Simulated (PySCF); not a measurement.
C7H14BNO (SMILES CB(C)N1CC(C(C)=O)C1)

The calculation's input:

```
{"job": {"kind": "nmr", "xc": "PBE0", "basis": "pcSseg-1"}, "charge": 0, "multiplicity": 1}
C      2.925764    -1.214683     0.358282
B      1.996345     0.011603    -0.036246
C      2.614008     1.368034    -0.595198
N      0.628460    -0.075060     0.123234
C     -0.275043    -1.106366     0.619200
C     -1.464756    -0.152990     0.441640
C     -2.539945    -0.593808    -0.526221
C     -3.667744     0.395781    -0.673567
O     -2.489962    -1.631789    -1.133079
C     -0.454544     0.857316    -0.145753
H      3.760166    -0.898434     0.981420
H      2.397716    -2.004290     0.886967
H      3.363612    -1.660355    -0.533558
H      3.591093     1.223833    -1.048570
H      1.973969     1.846196    -1.334112
H      2.745316     2.084876     0.214859
H     -0.331972    -1.985375    -0.028839
H     -0.070955    -1.420795     1.644932
H     -1.920707     0.185691     1.371938
H     -4.215952     0.457166     0.264446
H     -3.270991     1.383480    -0.896264
H     -4.344198     0.080172    -1.462948
H     -0.371624     1.804344     0.394179
H     -0.589793     1.065217    -1.212255
```

Run with:

```sh
OMP_NUM_THREADS=1 python probes_run.py task.json out
```

Geometry: GFN2-xTB.

Computed with PySCF, PBE0/pcSseg-1, SCF density, gas phase, non-relativistic.

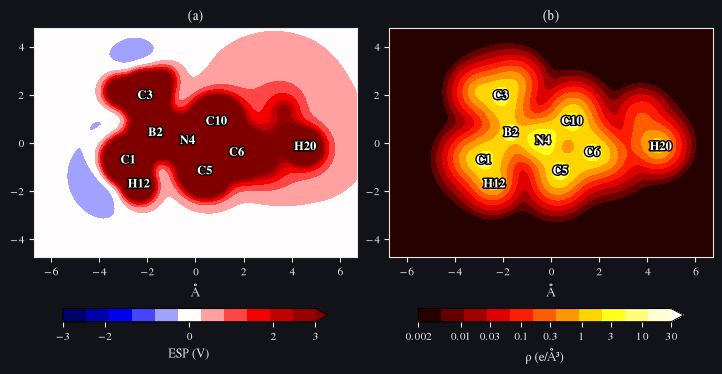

Figure 1. (a) electrostatic potential; (b) total electron density on the plane of atoms C5, N4 and C10.

Read the bonding off the picture.

Answer. The section cuts through C, B, N and H sites.
B–N (1.38 Å): ρ at the midpoint is about 2 e/Å³.
C–N (1.45 Å): ρ at the midpoint is about 1.9 e/Å³.
C–C (1.53 Å): the density is about 1.6 e/Å³ at the midpoint.
C–B (1.59 Å): the density is about 1.4 e/Å³ at the midpoint.
C–H (1.09 Å): ρ is about 1.9 e/Å³ halfway.
In this plane, outside the dense part of the molecule, the potential is most negative (−0.5 V) near C1.

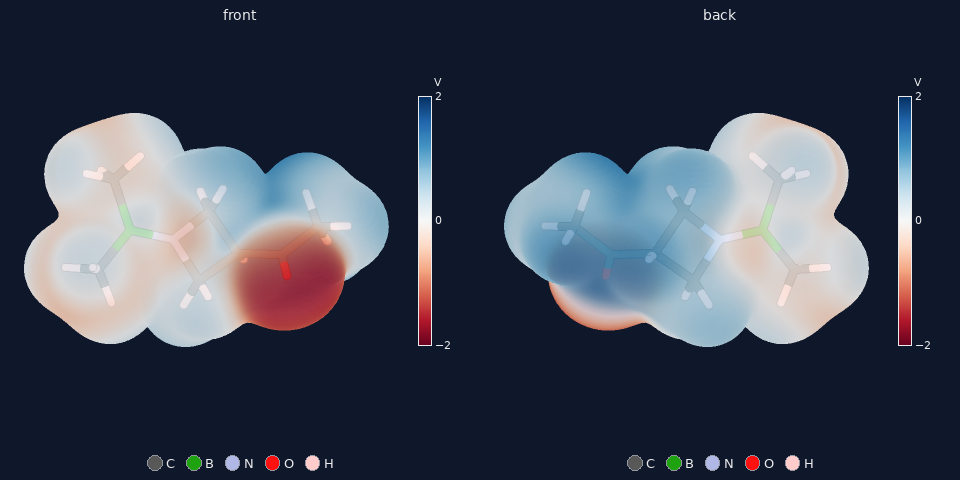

Figure 2. The electrostatic potential painted on the density surface at 0.002 e/bohr³, seen from the front and from behind; red is negative and blue positive.

Where is the surface potential most negative and most positive?

Answer. The most negative region (about −1.6 V) lies over O9, the most positive (about +1.2 V) over C7, H19, H20 and H21. O9 is a likely acceptor of a hydrogen bond.

What dipole moment does the calculation give?

Answer. Its dipole moment is 3.32 D.

Cost: the PBE0/pcSseg-1 NMR shielding run behind this (24 atoms in its input) took 66 s of wall time on one thread of Arm Neoverse V2, with a peak memory of 1.1 GiB. The host was shared, so the time is rough.
